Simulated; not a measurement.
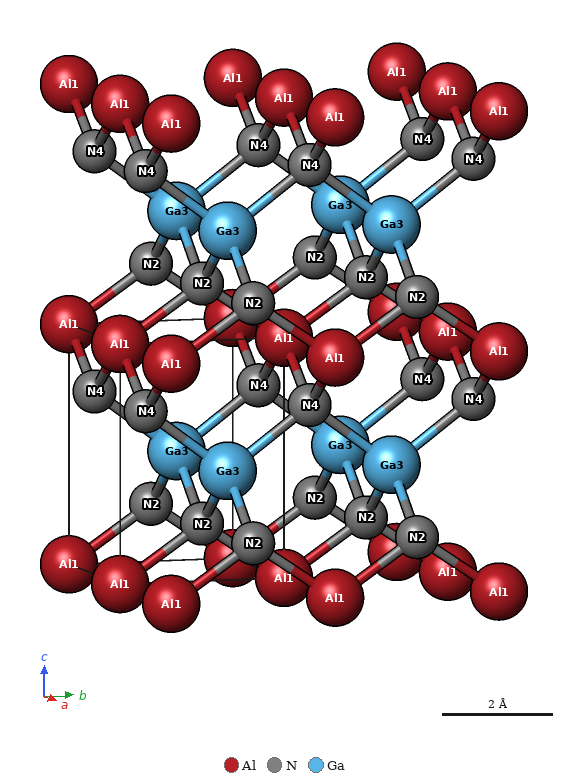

Figure 1. The structure as given in the input (ball-and-stick view of the cell of the calculation, repeated 2 × 2 × 2, seen slightly off an axis; atoms are numbered from 1 in the order of the input). An atom can appear more than once, as a periodic image.

# Wannier-function calculation, with input and output: AlGaN₂

- system: AlGaN₂ (4 atoms in the cell)
- method: maximally localised Wannier functions of PBE bands, plane waves, PAW, no spin polarisation

The structure was built on a prototype by a generator; it need not be a known phase. The geometry comes from this level: r2SCAN. It belongs to a series of runs on one base structure; here: anion s p. Figures and captions count atoms from 1; the log counts them from 0 in places.

Input file
```yaml
crystal:
  lattice:
    - [3.1384692145, 0.0, 0.0]
    - [0.0, 3.1384692145, 0.0]
    - [0.0, 0.0, 4.42272072]
  atoms:
    - { symbol: Al, position: [0.0, 0.0, 0.0] }
    - { symbol: "N", position: [0.0, 0.5, 0.2390927587] }
    - { symbol: Ga, position: [0.5, 0.5, 0.5] }
    - { symbol: "N", position: [0.5, 0.0, 0.7609072413] }
kpoints:
  mp_grid: { grid: [6, 6, 4] }
  band_path:
    path:
      - [[0.0, 0.0, 0.0], [0.0, 0.5, 0.0], [0.5, 0.5, 1.542559355731e-33], [0.0, 0.0, 0.0], [-1.340189043741e-50, 0.0, 0.5], [-1.340189043741e-50, 0.5, 0.5], [0.5, 0.5, 0.5], [-1.340189043741e-50, 0.0, 0.5]]
      - [[0.0, 0.5, 0.0], [-1.340189043741e-50, 0.5, 0.5]]
      - [[0.5, 0.5, 1.542559355731e-33], [0.5, 0.5, 0.5]]
    npoints: 10
hamiltonian:
  xc: pbe
scf:
  occupations: { method: fixed }
  n_extra_bands: 6
output:
  forces: false
  stress: false
  eigenvalues: true
  wannier:
    kmesh: [6, 6, 4]
    projections: [{ species: "N", l: s, shell: 2 }, { species: "N", l: p, shell: 2 }]
    minimise: true
    write_hr: true
    conv_tol: 1.0e-08
    max_iter: 3000
  write_density: true
  write_potential: true
  elf: true
  volumetric_format: npy
```

File wannier.win
```
! dft wannier90 interface
! projections by site (counted from 0) and shell: 1 2S, 3 2S, 1 2P, 3 2P
! states of the run's bands (counted from 1): 1-2, 8-13
! their least projectability: 0.3707
num_bands = 8
num_wann  = 8
num_iter  = 2000
conv_tol = 1e-8
conv_window = 5
guiding_centres = true
write_hr = true

begin unit_cell_cart
Ang
             3.1384692145                      0.0                      0.0
                      0.0             3.1384692145                      0.0
                      0.0                      0.0               4.42272072
end unit_cell_cart

begin atoms_frac
Al                       0.0                      0.0                      0.0
N                        0.0                      0.5             0.2390927587
Ga                       0.5                      0.5                      0.5
N                        0.5                      0.0             0.7609072413
end atoms_frac

mp_grid = 6 6 4
```

Run as:
```bash
dft run input.yaml --threads 4 --pin off --max-ram 3686MiB --backend cpu --events-out ev --progress --plain --runs-dir out
```

What the program printed
```
scf.n_extra_bands = 6 over 13 filled bands (N_el = 26.0): the run solves 19 bands
Engine: dft, aarch64-unknown-linux-gnu
Pseudopotentials: kind: paw
Pseudopotential: Al, paw, valence charge 3, recommended cutoff 420 eV (normal), Al.paw
Pseudopotential: N, paw, valence charge 5, recommended cutoff 420 eV (normal), N.paw
Pseudopotential: Ga, paw, valence charge 13, recommended cutoff 420 eV (normal), Ga.paw
Functional definition: PBE
  parameter kappa = 0.804
  parameter beta = 0.06672455060314922
  exchange = pbe_x(kappa = kappa, mu = beta*pi^2/3)
  correlation = pbe_c(beta = beta)
Crystal: 4 atoms, lattice volume = 43.564 Å³
Basis set: ecut = 420 eV, 855 PW (Γ)
Bands: 19, of which v1, the nominal top of the filled ones, is band 13 counted from 1 (12 counted from 0)
Symmetry: 8 space group operations
Space group: P-4m2 (ITA 115), of the structure as read, at distance tolerance 3.5e-5 Å
k-points: 30 of 144 (time reversal used)
Non-local potential: Al, projectors of the file, l = 0: 2, l = 1: 2, l = 2: 1
Non-local potential: N, projectors of the file, l = 0: 2, l = 1: 2, l = 2: 1
Non-local potential: Ga, projectors of the file, l = 0: 2, l = 1: 2, l = 2: 3, l = 3: 1
PAW form: soft (Blöchl's): semilocal exchange-correlation on the pseudo side does not see the compensation charge
PAW one-centre angular grid: Al, 110 points (default); XC on 64 Gauss nodes
PAW one-centre angular grid: N, 110 points (default); XC on 64 Gauss nodes
PAW one-centre angular grid: Ga, 590 points (default); XC on 64 Gauss nodes
Initial density: superposition of atomic densities (neutral atoms: chi_scale 0, normalization atom), corrected by the library's trained network
Initial wavefunctions: pseudopotential atomic-orbital guess
Functional: x = pbe(κ = 0.804, μ = 0.2195149727645171), c = pbe(β = 0.06672455060314922)
SCF iter   1: F=—  HF=-5092.087290 eV  |F-HF|=—  |Δ(HF+E_count)|=         —  Δρ=1.05e-3  dr2=3.81e-4  ethr=1.77e-3  ⟨swp⟩=4.6  Hψ=2361  notcnv=0  defer=94
preconditioner: auto → none  [insulator: Δε(μ)=2.849 eV  Ē_g=16.947 eV  n_scr=14 (ndim 8)  ℏωp=28.7 eV  f_vac=0.000  ε∞_Penn≈3.9]
SCF iter   2: F=—  HF=-5092.087650 eV  |F-HF|=—  |Δ(HF+E_count)|=   3.60e-4  Δρ=5.27e-4  dr2=4.75e-5  ethr=1.46e-6  ⟨swp⟩=2.0  Hψ=1246  notcnv=0  defer=120
SCF iter   3: F=—  HF=-5092.087707 eV  |F-HF|=—  |Δ(HF+E_count)|=   5.72e-5  Δρ=2.06e-4  dr2=5.79e-6  ethr=1.83e-7  ⟨swp⟩=2.0  Hψ=846  notcnv=0  defer=70
SCF iter   4: F=—  HF=-5092.087729 eV  |F-HF|=—  |Δ(HF+E_count)|=   2.16e-5  Δρ=5.54e-5  dr2=4.63e-7  ethr=2.23e-8  ⟨swp⟩=2.0  Hψ=904  notcnv=0  defer=112
iter 5 did not close the SCF: its close was put off for the readings that it lacked (scf_convergence_deferred on its scf_iter line)
SCF iter   5: F=-5092.087730 eV  HF=-5092.087730 eV  |F-HF|=1.27e-7  |Δ(HF+E_count)|=   1.24e-6  Δρ=2.34e-5  dr2=9.92e-8  ethr=1.78e-9  ⟨swp⟩=2.0  Hψ=907  notcnv=0  defer=120
SCF iter   6: F=-5092.087730 eV  HF=-5092.087730 eV  |F-HF|=4.26e-9  |Δ(HF+E_count)|=   1.64e-7  Δρ=8.77e-6  dr2=2.38e-8  ethr=3.81e-10  ⟨swp⟩=5.9  Hψ=2798  notcnv=0
SCF 1 converged in 6 iterations: F = -5092.087730 eV  dr2 = 2.38e-8
  greatest PAW one-centre occupation: 0.995 electrons in one spin orbital (limit 2), on the Ga atom at site 2 (counted from 0), in its partial waves of l = 2
```

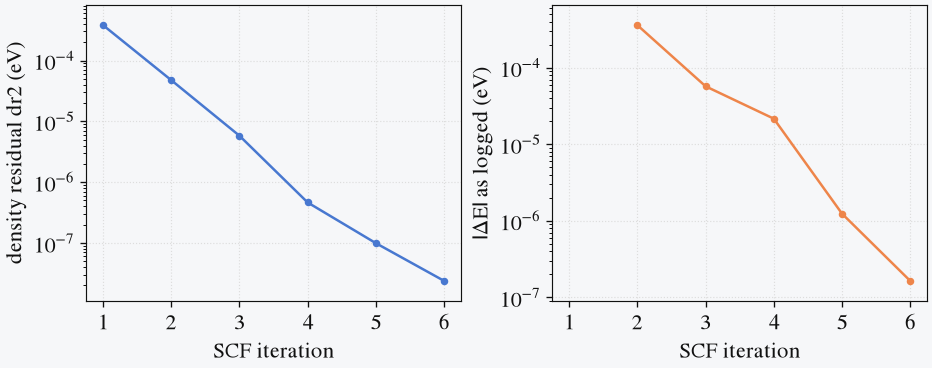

Figure 2. Convergence of the self-consistent field: density residual dr2 and size of the energy change against the SCF iteration. The residual falls at every step.

```
NSCF: frozen V_eff on 93 k-points
NSCF: frozen V_eff on 33 k-points
the Wannier pass solved 33 of the 144 points of its mesh, and has the states at the others by symmetry: states obtained by the crystal's operations at points that were solved too leave a residual of 1.80e-13 eV (read by the count's bands and the next), within 6.67e-6 eV
SCF converged after 6 iterations
Free energy (F): -5092.087730 eV
Harris-Foulkes:  -5092.087730 eV  (|F-HF|=4.26e-9)
Internal energy: -5092.087730 eV  (E = F + TS)
E sigma→0 (E₀):  -5092.087730 eV
Fermi energy:    8.442444 eV
--- Per-component energies (eV) ---
  E_band       = 2.341283
  E_kinetic    = 406.848905
  E_local      = -2466.749081  (includes V_loc(G=0)·N_el)
  E_nonlocal   = 529.881560
  E_hartree    = 1117.566868
  E_xc         = -230.736595
  E_vxc        = -242.239642  (∫ρ·V_xc dr)
  E_paw        = -2715.480954  (= ΣΔE_a)
  E_vpaw       = -460.530705  (= ΣTr[D̂ρ^β])
  E_aug_tail   = 0.000125  (compensation charges beyond the density's cutoff)
  E_ewald      = -1733.418557
  E_smearing   = -0.000000  (= −TS)
  E_closure    = 0.000000  (closes the sum)
  Σ components = -5092.087730   (vs F -5092.087730, Δ=0.00e0)
--- Band table (eV; the first three rows and the last of 30) ---
  k-point 0: bands = ["-7.0685", "-5.6544", "-4.5750", "-4.5750", "-4.5278", "-4.3733", "-3.2637", "2.9102", "6.1201", "6.1201", "8.2171", "8.4424", "8.4424", "11.2935", "12.0272", "16.0996", "19.7464", "19.7464", "19.8557"]
  k-point 1: bands = ["-6.8124", "-5.7349", "-4.5786", "-4.5786", "-4.5193", "-4.3732", "-3.7519", "3.5920", "6.3862", "6.3862", "7.1195", "8.0632", "8.0632", "12.3689", "12.8965", "16.3987", "18.6858", "20.1597", "20.1597"]
  k-point 2: bands = ["-6.3514", "-5.9977", "-4.5823", "-4.5823", "-4.4882", "-4.3731", "-4.2442", "4.5988", "5.8980", "6.8826", "6.8826", "7.4577", "7.4577", "13.6983", "13.8354", "16.4428", "17.7273", "19.7112", "20.6334"]
  k-point 29: bands = ["-5.6544", "-5.6544", "-4.5747", "-4.4152", "-4.3931", "-2.9979", "-2.9979", "3.2601", "4.0788", "4.4971", "5.1937", "5.2308", "5.2308", "14.6377", "14.6377", "17.3206", "19.3603", "19.5369", "19.5369"]
Wannier search: line search 1 of at most 3000: gauge-dependent spread (as the search counts it) 1.2232501 Å², largest recent change 6.5e-1 Å² and fall left 5.8e-3 Å² against conv_tol 1.0e-8 Å², 0 stops escaped
```

File rho_z.tsv
```
# z_ang	rho[e/angstrom^3]
# format = dft-planar-average/11
# lattice	3.138469215	0.000000000	0.000000000
# lattice	0.000000000	3.138469215	0.000000000
# lattice	0.000000000	0.000000000	4.422720720
# sites	4
# site	13	0.000000000	0.000000000	0.000000000
# site	7	0.000000000	1.569234607	1.057440498
# site	31	1.569234607	1.569234607	2.211360360
# site	7	1.569234607	0.000000000	3.365280222
0.000000	1.785625e-1
0.147424	1.915684e-1
0.294848	2.321997e-1
0.442272	3.022716e-1
0.589696	4.001559e-1
0.737120	5.057029e-1
0.884544	5.832034e-1
1.031968	6.136273e-1
1.179392	6.018200e-1
1.326816	5.545471e-1
1.474240	4.906506e-1
1.621664	4.620461e-1
1.769088	5.657529e-1
1.916512	9.326402e-1
2.063936	1.513135e0
2.211360	1.827590e0
2.358784	1.513135e0
2.506208	9.326402e-1
2.653632	5.657529e-1
2.801056	4.620461e-1
2.948480	4.906506e-1
3.095905	5.545471e-1
3.243329	6.018200e-1
3.390753	6.136273e-1
3.538177	5.832034e-1
3.685601	5.057029e-1
3.833025	4.001559e-1
3.980449	3.022716e-1
4.127873	2.321997e-1
4.275297	1.915684e-1
```

File v_z.tsv
```
# z_ang	v_es[eV]	v_tot[eV]
# format = dft-planar-average/11
# xc	pbe
# density_cutoff_ev	1680
# datasets	Al=:simpson_from_first_knot:soft	N=:simpson_from_first_knot:soft	Ga=:simpson_from_first_knot:soft
# lattice	3.138469215	0.000000000	0.000000000
# lattice	0.000000000	3.138469215	0.000000000
# lattice	0.000000000	0.000000000	4.422720720
# sites	4
# site	13	0.000000000	0.000000000	0.000000000
# site	7	0.000000000	1.569234607	1.057440498
# site	31	1.569234607	1.569234607	2.211360360
# site	7	1.569234607	0.000000000	3.365280222
0.000000	6.052149e0	-4.133139e0
0.147424	6.001571e0	-4.198361e0
0.294848	5.836581e0	-4.430611e0
0.442272	5.247037e0	-5.141748e0
0.589696	4.302139e0	-6.283992e0
0.737120	3.461627e0	-7.451159e0
0.884544	2.950116e0	-8.271557e0
1.031968	2.827353e0	-8.542894e0
1.179392	3.159735e0	-8.224235e0
1.326816	3.790540e0	-7.513077e0
1.474240	4.402471e0	-6.759208e0
1.621664	4.865640e0	-6.163726e0
1.769088	4.941762e0	-6.015599e0
1.916512	4.591189e0	-6.334015e0
2.063936	4.266291e0	-6.653482e0
2.211360	4.163168e0	-6.757800e0
2.358784	4.266291e0	-6.653482e0
2.506208	4.591189e0	-6.334015e0
2.653632	4.941762e0	-6.015599e0
2.801056	4.865640e0	-6.163726e0
2.948480	4.402471e0	-6.759208e0
3.095905	3.790540e0	-7.513077e0
3.243329	3.159735e0	-8.224235e0
3.390753	2.827353e0	-8.542894e0
3.538177	2.950116e0	-8.271557e0
3.685601	3.461627e0	-7.451159e0
3.833025	4.302139e0	-6.283992e0
3.980449	5.247037e0	-5.141748e0
4.127873	5.836581e0	-4.430611e0
4.275297	6.001571e0	-4.198361e0
```

File wannier.spreads.toml
```
omega_i_ang2 = 10.899031496917843
omega_d_ang2 = 0.010769059299339941
omega_od_ang2 = 0.7137613050830949
omega_total_ang2 = 11.623561861300278
least_projectability = 0.37067533139758757
b_vectors_match_mmn = true
n_iter = 30
converged = true
rejected_fitted_steps = 1

[[wannier]]
r = [0.28973529670704135, 1.569234742977379, 1.4116636180703053]
spread = 1.4261026004419683

[[wannier]]
r = [1.5692346073864605, -0.28973531776628747, 3.0110573239873313]
spread = 1.4261027711209149

[[wannier]]
r = [1.5692346044171996, 0.28973528537546445, 3.011057552804343]
spread = 1.4261027777286728

[[wannier]]
r = [-0.2897353064117979, 1.56923461408583, 1.4116629488440553]
spread = 1.426102970641006

[[wannier]]
r = [0.000000014292150962629884, 1.3107098788122666, 0.9768110515682389]
spread = 1.479787570773318

[[wannier]]
r = [1.3107099477401256, 0.000000015903352977420064, 3.4459097222528117]
spread = 1.479787672331291

[[wannier]]
r = [1.827759270376479, 0.000000016527145815067925, 3.445909724283887]
spread = 1.4797877007851081

[[wannier]]
r = [-0.000000011965091911072009, 1.8277591849238273, 0.9768109370601191]
spread = 1.4797877974779245

[[curvature_check]]
after_line_search = 10
omega_tilde_before_ang2 = 1.0182087756031428
krylov_steps = 33
lowest_ritz_value_ang2 = -0.35244787348449536
residual_ang2 = 1.6623898023790598e-16
settled = true
first_negative_step = 3
curvature_along_ang2 = -0.35200844509564166
angle_rad = 0.7064385393908438
omega_tilde_after_ang2 = 0.866285473273257
outcome = "escaped"

[[curvature_check]]
after_line_search = 30
omega_tilde_before_ang2 = 0.7245303643824348
krylov_steps = 23
lowest_ritz_value_ang2 = 0.23476136400062725
residual_ang2 = 2.1307155266234285e-9
settled = true
outcome = "no-negative-curvature"
```

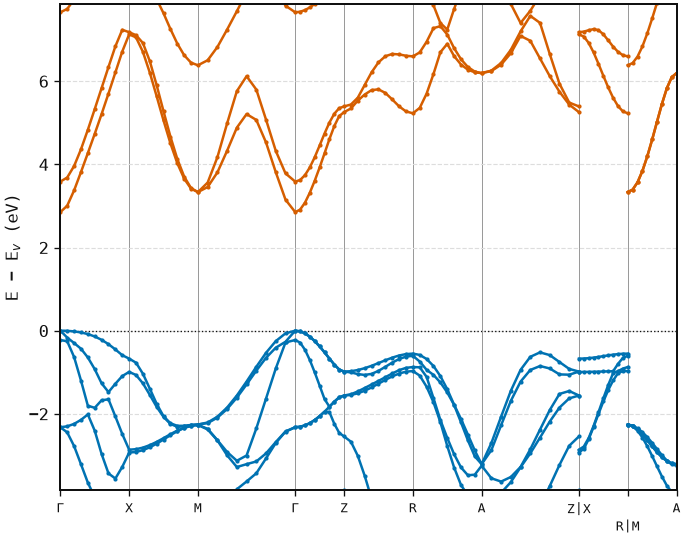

Figure 3. Band structure along Γ–X–M–Γ–Z–R–A–Z|X–R|M–A, with energies from the valence-band top. There is a gap of 2.85 eV on this path, direct, at Γ.

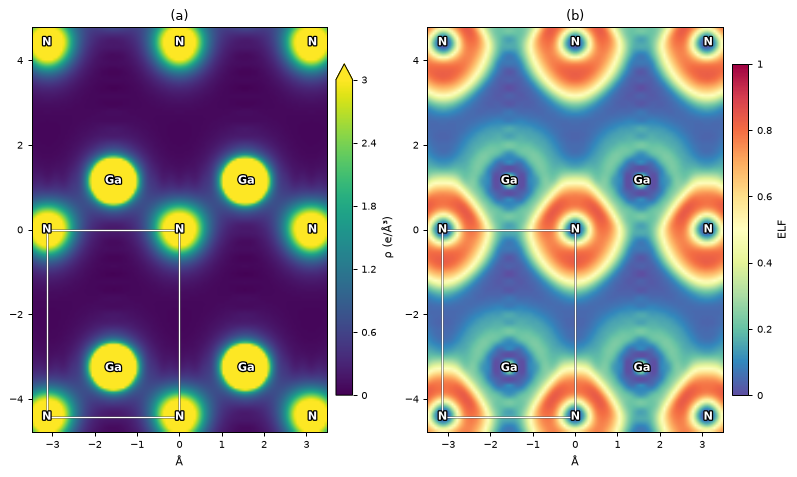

Figure 4. (a) valence electron density; (b) ELF on the (010) plane of the conventional cell. The section cuts through N and Ga sites. Ga–N (1.95 Å): ρ is about 0.74 e/Å³ halfway; the ELF is about 0.45 at the midpoint. Away from the nuclei the density in this plane falls to 0.02 e/Å³ at its lowest. In a PAW calculation such maps are meaningful between the atoms, not at the nuclei.

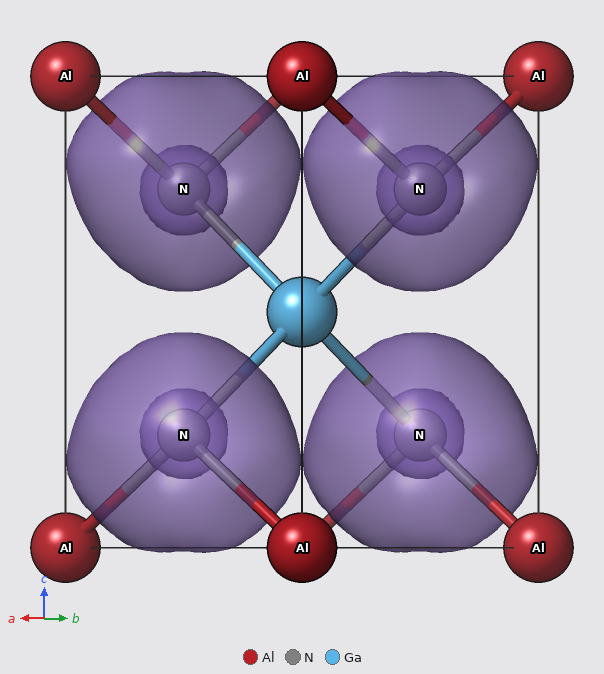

Figure 5. Isosurface of the ELF at 0.65 (purple), seen along [110]. Core shells and regions of very low density are left out. Sticks mark near contacts. The outline is the cell set on symmetry axes. Values along the shortest contacts: Al–N (1.89 Å): the ELF peaks at about 0.90 between the atoms (a shared but strongly polarised pair). Ga–N (1.95 Å): the ELF is about 0.45 at the midpoint.

Results in brief

| quantity | value |
| --- | --- |
| outcome | converged |
| space group (tolerance 0.01 Å) | P-4m2 (115) |
| electrons treated | 26 |
| free energy | −5092.0877 eV |
| total spread of the Wannier functions | 11.624 Å² |
| Fermi energy | 8.442 eV |
| gap on the k-point mesh | 2.85 eV |
| hardware | 4 threads of Arm Neoverse V2, 24 GiB of memory available, shared host |
| wall time | 1.9 s (CPU time 6.7 s) |
| peak memory | 0.32 GiB |
